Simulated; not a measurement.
# SiSe (SMILES [Si][Se]) at 6 levels

Aim: a comparison of 6 runs (B3LYP/STO-3G, BHLYP/STO-3G, HSE06/STO-3G, SVWN5/STO-3G, RPA@PBE/STO-3G, CCSDT/STO-3G) of SiSe. 

Program for the calculation: unnamed code.

48 further runs of the same task are left out: 13 that didn't finish, 35 set aside as unsound or not needed.

### 1 The system as given

SiSe: 2 atoms, total charge 0, spin state singlet. SMILES: `[Si][Se]`. The Se2–Si1 distance was set to 3.187 Å, away from the relaxed value.

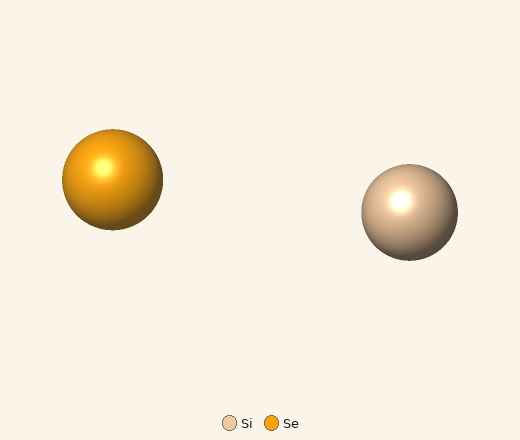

Viewed from a chosen angle; silicon light orange, selenium orange.

### 2 The energy at B3LYP/STO-3G (run 1)

Contents of run.yaml:

```yaml
crystal:
  periodic: [false, false, false]
  atoms:
    - {symbol: Si, position_ang: [0.000000, 0.000000, -1.062270]}
    - {symbol: Se, position_ang: [0.000000, 0.000000, 2.124530]}
basis:
  gaussian: {orbitals: STO-3G}
hamiltonian: {xc: {name: B3LYP}}
accuracy: high
```

Command:

```console
$ dft run run.yaml --threads 1 --pin off --max-ram 2610MiB --events-out events.jsonl --progress --plain --runs-dir runs
```

What it wrote:

```text
Warning: RAYON_NUM_THREADS=1 ignored (pool sized by the plan → 1); use --threads N
Functional definition: B3LYP
  name "B3LYP"
  parameter a0 = 0.2
  parameter ax = 0.72
  parameter ac = 0.81
  exchange = (1 - a0 - ax)*slater_x + ax*b88_x + a0*exact_x
  correlation = (1 - ac)*vwn_rpa_c + ac*lyp_c
343 factors; integrals over basis functions are off by at most 6.6e-9 eV
mean field evaluation 1: about -72386.3785 eV, gradient 2.6e1 eV
mean field evaluation 2: about -72268.0249 eV, gradient 3.9e1 eV
mean field evaluation 4: about -72384.8563 eV, gradient 2.4e1 eV
mean field evaluation 8: about -72402.9059 eV, gradient 4.3e-3 eV
mean field evaluation 16: about -72402.1151 eV, gradient 1.5e1 eV
mean field -72402.89071239 eV, -2660.7571572385 hartree, gradient 6.2e-8 eV, S^2 0.000000; 1 other end points of the search recorded, 0 dependent functions left out
reference -72402.89073892 eV, -2660.7571582133 hartree; 24, 24 occupied and 3, 3 virtual orbitals, 343 factors
Total energy: -72402.89073892 eV, -2660.7571582133 hartree
```

Wall time 1.1 s (1 thread of Arm Neoverse V1, shared host); peak memory 0.089 GiB.

### 3 The energy at BHLYP/STO-3G (run 2)

Contents of run.yaml:

```yaml
crystal:
  periodic: [false, false, false]
  atoms:
    - symbol: Si
      position_ang: [0.000000, 0.000000, -1.062270]
    - symbol: Se
      position_ang: [0.000000, 0.000000, 2.124530]
basis:
  gaussian:
    orbitals: STO-3G
hamiltonian:
  xc: {name: BHLYP}
accuracy: high
```

Command:

```console
$ dft run run.yaml --threads 1 --pin off --max-ram 2610MiB --events-out events.jsonl --progress --plain --runs-dir runs
```

What it wrote:

```text
Warning: RAYON_NUM_THREADS=1 ignored (pool sized by the plan → 1); use --threads N
Functional definition: BHLYP
  name "BHLYP"
  parameter a = 0.5
  exchange = (1 - a)*b88_x + a*exact_x
  correlation = lyp_c
343 factors; integrals over basis functions are off by at most 6.6e-9 eV
mean field evaluation 1: about -72389.9505 eV, gradient 2.4e1 eV
mean field evaluation 2: about -72273.7432 eV, gradient 4.4e1 eV
mean field evaluation 4: about -72389.8984 eV, gradient 2.4e1 eV
mean field evaluation 8: about -72403.5716 eV, gradient 1.6e1 eV
mean field evaluation 16: about -72405.1490 eV, gradient 1.5e-6 eV
mean field evaluation 32: about -72405.1490 eV, gradient 2.8e-8 eV
mean field -72405.14899041 eV, -2660.8401474248 hartree, gradient 2.8e-8 eV, S^2 0.000000; 2 other end points of the search recorded, 0 dependent functions left out
reference -72405.14900900 eV, -2660.8401481081 hartree; 24, 24 occupied and 3, 3 virtual orbitals, 343 factors
Total energy: -72405.14900900 eV, -2660.8401481081 hartree
```

Run time: 1.4 s. Hardware: 1 thread of Arm Neoverse V1, shared host; peak memory 0.089 GiB.

Runs 3 to 5 aren't shown in full; the table further down has their settings and results.

### 4 A single-point energy at CCSDT/STO-3G (run 6)

Contents of job.yaml:

```yaml
crystal:
  periodic: [false, false, false]
  atoms:
    - {symbol: Si, position_ang: [0.000000, 0.000000, -1.062270]}
    - {symbol: Se, position_ang: [0.000000, 0.000000, 2.124530]}
basis:
  gaussian:
    orbitals: STO-3G
scf:
  omitted_lower_state_checks: [cluster_reference, increment]
accuracy: high
correlation:
  method: ccsdt
  frozen_orbitals: {Se: 9, Si: 5}
```

Command:

```console
$ dft run job.yaml --threads 1 --pin off --max-ram 2610MiB --events-out events.jsonl --progress --plain --runs-dir runs
```

What it wrote:

```text
Warning: RAYON_NUM_THREADS=1 ignored (pool sized by the plan → 1); use --threads N
[... 15 lines left out ...]
14 core orbitals not correlated: weight in the atoms' cores, before any rotation towards them, 1.000 or more for the frozen orbitals, at most 0.000 for the correlated occupied ones
[... 114 lines left out ...]
Total energy: -72353.77013293 eV, -2658.9520092383 hartree
Checks for a lower state left out: cluster_reference, increment
```

Wall time 1.4 s (1 thread of Arm Neoverse V1, shared host).

### 5 The series

```csv
run,level,frozen core orbitals,energy (Eh),wall time
1,B3LYP/STO-3G,–,-2660.757158,1.1 s
2,BHLYP/STO-3G,–,-2660.840148,1.4 s
3,HSE06/STO-3G,–,-2660.419825,2.8 s
4,SVWN5/STO-3G,–,-2655.979580,1.9 s
5,RPA@PBE/STO-3G,14,-2659.097264,4.2 s
6,CCSDT/STO-3G,14,-2658.952009,1.4 s
```

### 6 Summary of results

| quantity | value |
| --- | --- |
| run 6: total energy | -2658.95201 Eh |
| run 6: correlation energy (14 core orbitals frozen) | -51.7 mEh |
| run 6: T1 diagnostic | 0.035 |

In words: Totals of different functionals can't be ranked against each other. In runs 5, 6 the log says that unrestricted orbitals would lower the reference, so the values rest on an unstable closed-shell determinant (other closed-shell runs at this shape may share the fault). In runs 1, 2, 3, 4, 5, 6 the basis is minimal, so the values are rough. All runs together took 13 s, the longest 4.2 s.
